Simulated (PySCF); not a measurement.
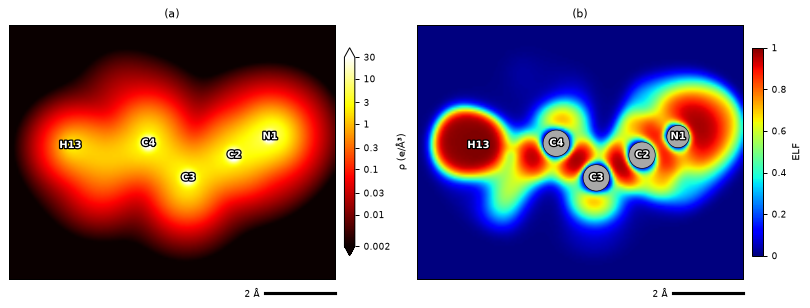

Figure. C5H7N (cyclopropylacetonitrile). (a) electron density; (b) ELF on the plane of atoms C2, C3 and C4. Grey discs cover the atomic cores in the ELF map.

Geometry: PBE0-D3(BJ)/def2-SVP.

Method: PySCF 2.14.0, CAM-B3LYP/def2-SVPD, SCF density, gas phase.

```xyz
13

N    -2.5424    1.9123   -1.3542
C    -1.9649    1.0172   -0.9027
C    -1.2167   -0.1087   -0.3502
C     0.2050   -0.1754   -0.8628
C     1.2779    0.6355   -0.2032
C     1.2537   -0.8555   -0.0354
H    -1.7631   -1.0359   -0.5918
H    -1.2228   -0.0190    0.7488
H     0.2803   -0.2949   -1.9482
H     2.0502    1.0799   -0.8353
H     0.9932    1.2533    0.6535
H     0.9560   -1.2577    0.9374
H     2.0086   -1.4532   -0.5519
```

### Describe what can be read from this map.

The plane passes through N, C and H nuclei. C–N (1.16 Å): ρ is about 3.5 e/Å³ halfway; the ELF peaks at about 0.85 between the atoms (a multiple bond). C–C (1.46 Å): ρ at the midpoint is about 1.8 e/Å³; the ELF peaks at about 0.95 between the atoms; a shared electron pair. C–C (1.51 Å): the density is about 1.7 e/Å³ at the midpoint; the ELF peaks at about 0.95 between the atoms; a shared electron pair. The ELF also peaks beside N1, away from the bonds: lone-pair regions.

Timing: the TDDFT CAM-B3LYP/def2-SVPD run behind this (13 atoms in its input) took 37 s of wall time on one thread of Intel Xeon Platinum 8259CL, with a peak memory of 0.8 GiB. The host was shared with other jobs.
